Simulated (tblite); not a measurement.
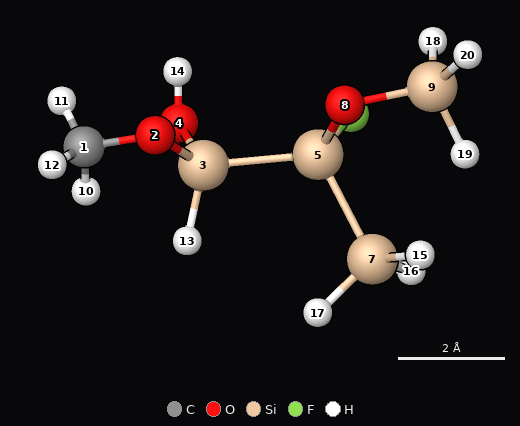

**Figure 1.** The structure as given in the input (ball-and-stick view, seen at a tilt; atoms are numbered from 1 in the order of the input). Bond lengths as drawn: C–H 1.09 to 1.12 Å, C–O 1.42 Å, F–Si 1.71 Å, H–O 1.01 Å, H–Si 1.46 to 1.48 Å, O–Si 1.68 to 1.73 Å and Si–Si 2.20 to 2.25 Å.

# Geometry relaxation, with input and output: CH$_{11}$FO$_{3}$Si$_{4}$ (part 1 of 3)

The run: geometry relaxation of CH$_{11}$FO$_{3}$Si$_{4}$. Method and program: GFN2-xTB geometry optimisation, gas phase (tblite 0.8.0).

It belongs to a series of runs on one base structure; here: H on Si replaced by OCH3.

Input file
```
{"job": {"kind": "relax", "xc": "GFN2-xTB", "basis": "xTB"}, "charge": 0, "multiplicity": 1}
C      3.623200    -0.480300     0.303200
O      2.271500    -0.429900     0.720000
Si     1.368200    -0.140700    -0.668900
O      1.680600    -1.363200    -1.840100
Si    -0.810400    -0.015400    -0.375300
F     -1.575800    -1.063700    -1.480900
Si    -1.607500     2.058600    -0.724600
O     -1.357500    -0.487000     1.172500
Si    -3.062200    -0.709900     0.978100
H      3.647000     0.126500    -0.632900
H      3.924600    -1.510700     0.027500
H      4.297200     0.011000     1.007800
H      1.824000     1.155800    -1.210300
H      1.606400    -2.239000    -1.347800
H     -2.473700     2.411600     0.420300
H     -2.371800     2.009600    -1.966100
H     -0.457400     2.965600    -0.814100
H     -3.220800    -1.866500     0.063400
H     -3.558800     0.470000     0.227800
H     -3.751800    -0.891900     2.253300
```

The first line tells a small driver script what to run in tblite; the rest is the geometry in Å.

Run on 1 CPU thread, shared host.

Launch command:
```bash
OMP_NUM_THREADS=1 python <driver script> task.json out
```

Output
```
step      E/eV     max force
  0    -865.05967    2.800
  1    -865.43797    1.918
  2    -865.65922    1.231
  3    -865.74468    0.957
  4    -865.89904    0.883
  5    -865.96808    0.819
  6    -866.13248    0.756
  7    -866.21074    0.800
  8    -866.28383    0.693
  9    -866.34279    0.605
 10    -866.40109    0.687
 11    -866.44909    0.610
 12    -866.49227    0.418
 13    -866.52286    0.347
 14    -866.54682    0.329
 15    -866.56821    0.274
 16    -866.57938    0.237
 17    -866.58643    0.202
 18    -866.59428    0.200
 19    -866.60348    0.221
 20    -866.61542    0.298
 21    -866.62917    0.369
 22    -866.64278    0.304
 23    -866.65465    0.231
 24    -866.66447    0.201
 25    -866.67159    0.180
 26    -866.67779    0.212
 27    -866.68584    0.221
 28    -866.69675    0.259
 29    -866.70846    0.257
 30    -866.71963    0.282
 31    -866.72900    0.249
 32    -866.74165    0.320
 33    -866.75703    0.373
 34    -866.77593    0.361
 35    -866.79323    0.309
 36    -866.80983    0.306
 37    -866.81449    0.781
 38    -866.83915    0.362
 39    -866.85313    0.254
 40    -866.87287    0.280
 41    -866.87992    0.310
 42    -866.90427    0.304
 43    -866.91980    0.299
 44    -866.92822    0.510
 45    -866.94226    0.229
 46    -866.95215    0.171
 47    -866.96008    0.218
 48    -866.96667    0.236
 49    -866.97196    0.230
 50    -866.97661    0.210
 51    -866.98034    0.128
 52    -866.98402    0.147
 53    -866.98811    0.194
 54    -866.99134    0.252
 55    -866.99577    0.161
 56    -866.99943    0.108
 57    -867.00269    0.111
 58    -867.00526    0.121
 59    -867.00785    0.192
 60    -867.01089    0.145
 61    -867.01420    0.216
 62    -867.01732    0.132
 63    -867.01927    0.200
 64    -867.02092    0.070
 65    -867.02201    0.072
 66    -867.02354    0.100
 67    -867.02578    0.118
 68    -867.02887    0.140
 69    -867.03210    0.132
 70    -867.03441    0.119
 71    -867.03533    0.193
 72    -867.03626    0.080
 73    -867.03706    0.083
 74    -867.03846    0.075
 75    -867.03923    0.071
 76    -867.03985    0.059
 77    -867.04047    0.057
 78    -867.04140    0.060
 79    -867.04250    0.069
 80    -867.04352    0.070
 81    -867.04430    0.067
 82    -867.04499    0.064
 83    -867.04575    0.061
 84    -867.04663    0.065
 85    -867.04747    0.075
 86    -867.04835    0.071
 87    -867.04940    0.074
 88    -867.05088    0.083
 89    -867.05209    0.068
 90    -867.05305    0.064
 91    -867.05379    0.073
 92    -867.05461    0.074
 93    -867.05545    0.068
 94    -867.05639    0.061
 95    -867.05710    0.060
 96    -867.05769    0.049
 97    -867.05807    0.043
 98    -867.05838    0.044
 99    -867.05871    0.054
100    -867.05920    0.060
101    -867.05991    0.062
102    -867.06060    0.059
103    -867.06107    0.056
104    -867.06142    0.062
105    -867.06169    0.074
106    -867.06195    0.063
107    -867.06219    0.039
108    -867.06243    0.035
109    -867.06265    0.031
110    -867.06283    0.035
111    -867.06299    0.028
112    -867.06309    0.021
113    -867.06316    0.019
114    -867.06323    0.019
115    -867.06334    0.028
116    -867.06354    0.045
117    -867.06390    0.058
118    -867.06442    0.057
119    -867.06496    0.046
120    -867.06538    0.037
121    -867.06570    0.043
122    -867.06605    0.059
123    -867.06647    0.065
124    -867.06702    0.061
125    -867.06769    0.074
126    -867.06826    0.075
127    -867.06882    0.066
128    -867.06950    0.056
129    -867.07009    0.057
130    -867.07058    0.063
131    -867.07108    0.063
132    -867.07180    0.091
133    -867.07267    0.100
134    -867.07392    0.083
135    -867.07504    0.053
136    -867.07533    0.041
137    -867.07559    0.040
138    -867.07599    0.044
139    -867.07656    0.057
140    -867.07721    0.065
141    -867.07798    0.083
142    -867.07874    0.112
143    -867.07953    0.114
144    -867.08044    0.054
145    -867.08122    0.105
146    -867.08174    0.052
147    -867.08261    0.065
148    -867.08429    0.068
149    -867.08597    0.077
150    -867.08701    0.132
151    -867.08781    0.094
152    -867.08913    0.074
153    -867.09006    0.087
154    -867.09170    0.127
155    -867.09366    0.129
156    -867.09565    0.134
157    -867.09787    0.105
158    -867.09770    0.248
159    -867.10088    0.093
160    -867.10200    0.129
161    -867.10356    0.104
162    -867.10422    0.093
163    -867.10496    0.064
164    -867.10571    0.082
165    -867.10661    0.078
166    -867.10757    0.089
167    -867.10872    0.092
168    -867.10955    0.088
169    -867.11061    0.087
170    -867.11186    0.079
171    -867.11288    0.065
172    -867.11372    0.069
173    -867.11490    0.079
174    -867.11626    0.101
175    -867.11777    0.095
176    -867.11862    0.118
177    -867.11990    0.090
178    -867.12079    0.122
179    -867.12212    0.123
180    -867.12320    0.118
181    -867.12412    0.103
182    -867.12499    0.100
183    -867.12606    0.083
184    -867.12731    0.090
185    -867.12891    0.155
186    -867.12600    0.431
187    -867.12975    0.144
188    -867.12992    0.304
189    -867.13185    0.081
190    -867.13270    0.081
191    -867.13362    0.113
192    -867.13450    0.059
193    -867.13489    0.056
194    -867.13553    0.065
195    -867.13684    0.092
196    -867.13833    0.108
197    -867.14008    0.090
198    -867.13941    0.261
199    -867.14210    0.190
200    -867.14349    0.089
201    -867.14496    0.078
202    -867.14613    0.164
203    -867.14816    0.141
204    -867.15134    0.125
205    -867.15526    0.267
206    -867.15811    0.134
207    -867.15996    0.116
208    -867.16263    0.133
209    -867.16414    0.170
210    -867.16674    0.106
211    -867.16902    0.116
212    -867.17045    0.088
213    -867.17170    0.062
214    -867.17271    0.065
215    -867.17341    0.057
216    -867.17391    0.045
217    -867.17423    0.071
218    -867.17456    0.058
219    -867.17502    0.047
220    -867.17555    0.044
221    -867.17607    0.043
222    -867.17657    0.050
223    -867.17703    0.062
224    -867.17752    0.048
225    -867.17825    0.046
226    -867.17885    0.052
227    -867.17936    0.043
228    -867.17967    0.032
229    -867.17985    0.053
230    -867.18000    0.029
231    -867.18012    0.029
232    -867.18023    0.031
233    -867.18029    0.029
234    -867.18040    0.021
235    -867.18049    0.022
236    -867.18059    0.019
237    -867.18068    0.020
238    -867.18077    0.014
239    -867.18085    0.015
240    -867.18092    0.017
241    -867.18099    0.020
242    -867.18107    0.021
243    -867.18116    0.029
244    -867.18127    0.031
245    -867.18143    0.037
246    -867.18165    0.038
247    -867.18184    0.024
248    -867.18196    0.037
249    -867.18203    0.019
250    -867.18208    0.013
251    -867.18211    0.011
252    -867.18214    0.012
253    -867.18216    0.007
```

Trajectory as extended XYZ (Å, eV, eV/Å), 24 of the 254 frames kept, from step=0 to step=253
```
20
Properties=species:S:1:pos:R:3:forces:R:3 step=0 energy=-865.05967
C     3.6232   -0.4803    0.3032    0.0120   0.4650  -0.9770
O     2.2715   -0.4299    0.7200   -0.0980   0.1270  -1.3670
Si    1.3682   -0.1407   -0.6689    0.8170  -1.6380  -0.2560
O     1.6806   -1.3632   -1.8401   -0.2620  -0.1110   2.5270
Si   -0.8104   -0.0154   -0.3753   -1.0470  -1.4830   1.0030
F    -1.5758   -1.0637   -1.4809    0.8920   0.8780   0.8170
Si   -1.6075    2.0586   -0.7246   -0.1810   0.3480   0.0550
O    -1.3575   -0.4870    1.1725   -1.8310   0.1100  -2.1160
Si   -3.0622   -0.7099    0.9781    0.8460  -0.3740   0.0400
H     3.6470    0.1265   -0.6329    0.8280  -0.4840   0.5090
H     3.9246   -1.5107    0.0275   -0.0540   0.5520   0.4860
H     4.2972    0.0110    1.0078   -0.2360  -0.4340   0.2100
H     1.8240    1.1558   -1.2103    0.0270  -0.3180  -0.1280
H     1.6064   -2.2390   -1.3478    0.1720   1.4420  -1.2580
H    -2.4737    2.4116    0.4203    0.1680   0.3810  -0.2970
H    -2.3718    2.0096   -1.9661   -0.1540   0.3820  -0.0920
H    -0.4574    2.9656   -0.8141   -0.1670   0.2110  -0.0650
H    -3.2208   -1.8665    0.0634   -0.0670   0.2620   0.5650
H    -3.5588    0.4700    0.2278   -0.0940  -0.3840   0.3840
H    -3.7518   -0.8919    2.2533    0.4290   0.0680  -0.0390
20
Properties=species:S:1:pos:R:3:forces:R:3 step=11 energy=-866.44909
C     3.7748   -0.4619    0.3293   -0.0450   0.0820   0.0450
O     2.4122   -0.3289    0.6186   -0.1840  -0.1450   0.0410
Si    1.3769   -0.2534   -0.6331    0.1330   0.3370  -0.2100
O     1.7559   -1.3515   -1.7676    0.0010  -0.1240  -0.0210
Si   -0.8387    0.0025   -0.2826    0.0540   0.3800  -0.1070
F    -1.3454   -0.9713   -1.4992   -0.1250   0.0590  -0.0140
Si   -1.6353    2.1601   -0.7656    0.1090  -0.2260   0.0560
O    -1.6720   -0.5869    0.9951    0.1410   0.1150  -0.3250
Si   -3.2846   -0.8565    1.0084   -0.0510   0.1170  -0.1080
H     4.0344    0.0937   -0.5655    0.0690   0.2230  -0.1320
H     4.0306   -1.5040    0.1287    0.0390  -0.0170   0.2810
H     4.3133   -0.0508    1.1766    0.2300  -0.1790   0.0960
H     1.7700    0.9462   -1.4152   -0.0720  -0.1720   0.0270
H     1.6224   -2.2873   -1.6405   -0.0710  -0.0430  -0.0680
H    -2.4722    2.7065    0.3145   -0.0320   0.0200  -0.0380
H    -2.4513    2.2636   -1.9940    0.1050   0.0000   0.1440
H    -0.5248    3.1222   -0.8902   -0.0730  -0.0920  -0.0600
H    -3.4615   -2.0761    0.1888   -0.1690   0.3250   0.3410
H    -3.8606    0.3634    0.3597   -0.0270  -0.5530   0.2560
H    -3.5491   -0.9190    2.4469   -0.0330  -0.1080  -0.2030
20
Properties=species:S:1:pos:R:3:forces:R:3 step=22 energy=-866.64278
C     3.8219   -0.4488    0.3964   -0.0570   0.0280   0.0620
O     2.4352   -0.3067    0.5599   -0.0590  -0.0090   0.1190
Si    1.4342   -0.2404   -0.7202    0.0050  -0.0920  -0.0860
O     1.7933   -1.4090   -1.7895   -0.0140  -0.1370  -0.0870
Si   -0.7937    0.0754   -0.3862   -0.2880   0.0740   0.0610
F    -1.3645   -0.8202   -1.6385    0.0530   0.0510   0.0030
Si   -1.6192    2.2116   -0.7618   -0.0510   0.0840  -0.0470
O    -1.7041   -0.5297    0.8359   -0.1540  -0.1310  -0.0530
Si   -3.2879   -0.8877    1.0635    0.0190  -0.0540   0.0890
H     4.1711    0.1241   -0.4681    0.0010  -0.0400   0.1570
H     4.0807   -1.5003    0.2418   -0.0290   0.0670   0.0100
H     4.2997   -0.0880    1.3083    0.0270   0.0020  -0.0640
H     1.8425    0.8951   -1.5481    0.0770   0.1030  -0.1040
H     1.5096   -2.3176   -1.7308   -0.0590   0.0280  -0.0070
H    -2.4863    2.7675    0.3051    0.1730  -0.0770  -0.1350
H    -2.4488    2.2904   -1.9811    0.0740   0.0250   0.0980
H    -0.5002    3.1534   -0.9542   -0.1160  -0.0130   0.0290
H    -3.6406   -2.1318    0.3777    0.1470   0.0160   0.0170
H    -4.0959    0.1932    0.4889    0.0810   0.0050   0.0800
H    -3.4522   -1.0202    2.5141    0.1700   0.0710  -0.1420
20
Properties=species:S:1:pos:R:3:forces:R:3 step=33 energy=-866.75703
C     3.7353   -0.4192    0.5128   -0.1260  -0.0280   0.0610
O     2.3317   -0.2797    0.5173    0.1920   0.0460  -0.0880
Si    1.4560   -0.2431   -0.8619   -0.1460  -0.1980   0.2800
O     1.7529   -1.5273   -1.8145    0.0090  -0.1140  -0.0130
Si   -0.7776    0.1141   -0.5125   -0.1060   0.0610  -0.2480
F    -1.3702   -0.6245   -1.8629    0.1290  -0.0250   0.0610
Si   -1.5800    2.2528   -0.8059   -0.0330   0.2220   0.0280
O    -1.7189   -0.5960    0.6121    0.0630  -0.0220   0.1090
Si   -3.2282   -0.9591    1.1155    0.1520  -0.0130   0.0930
H     4.1782    0.1892   -0.2885   -0.0690  -0.2100   0.2310
H     3.9977   -1.4746    0.3635   -0.0040   0.2220  -0.0770
H     4.1334   -0.0977    1.4828   -0.1880   0.0120  -0.1780
H     1.9874    0.8365   -1.6942    0.0250  -0.0010  -0.1080
H     1.2519   -2.3406   -1.7900    0.0300   0.1190  -0.0390
H    -2.3860    2.7590    0.3197    0.0050  -0.0140  -0.0780
H    -2.4372    2.3393   -2.0019    0.0370   0.0680   0.1020
H    -0.5025    3.2433   -0.9864   -0.0660  -0.0690  -0.0150
H    -3.5517   -2.2489    0.5137   -0.0350   0.0050   0.0060
H    -4.1604    0.0988    0.7204    0.0640  -0.0300  -0.0660
H    -3.1169   -1.0116    2.5740    0.0670  -0.0280  -0.0580
20
Properties=species:S:1:pos:R:3:forces:R:3 step=44 energy=-866.92822
C     3.4088   -0.3670    0.7354   -0.0560   0.1210   0.1550
O     2.0456   -0.2262    0.4448    0.2010   0.0780  -0.2200
Si    1.3929   -0.3537   -1.0357    0.0420  -0.0580  -0.1070
O     1.5854   -1.8485   -1.6759   -0.4150  -0.1210   0.0210
Si   -0.7893    0.2487   -0.8664    0.1500  -0.0040  -0.0550
F    -1.2918   -0.4360   -2.2759   -0.1420   0.0860   0.0520
Si   -1.5593    2.4271   -0.8628   -0.0140  -0.1110  -0.0590
O    -1.5873   -0.6613    0.2178   -0.0930   0.0200   0.0370
Si   -2.7986   -1.0895    1.2088    0.0320   0.0540   0.0980
H     4.0229    0.3230    0.1406   -0.1850  -0.2820  -0.0880
H     3.7207   -1.4030    0.5739    0.0780   0.1940  -0.0500
H     3.5465   -0.0963    1.7810    0.0090  -0.1080   0.1370
H     2.1326    0.5109   -1.9772   -0.0100  -0.0670   0.0770
H     0.8058   -2.3126   -2.0018    0.4650   0.1900   0.0890
H    -2.2811    2.7883    0.3655    0.0080   0.0350  -0.0300
H    -2.4804    2.6489   -1.9833   -0.0690   0.0560   0.0220
H    -0.4844    3.4137   -1.0527   -0.0150  -0.0580   0.0620
H    -3.2579   -2.4063    0.7800    0.1250  -0.0890   0.0410
H    -3.8938   -0.1439    1.0295   -0.0690   0.1470   0.0090
H    -2.2425   -1.0056    2.5672   -0.0420  -0.0820  -0.1910
```

Run time: the GFN2-xTB geometry optimisation behind this (20 atoms in its input) took 5.6 s (wall time) on one thread of Arm Neoverse N1, with a peak memory of 0.18 GiB. The machine was shared, so the time is rough.
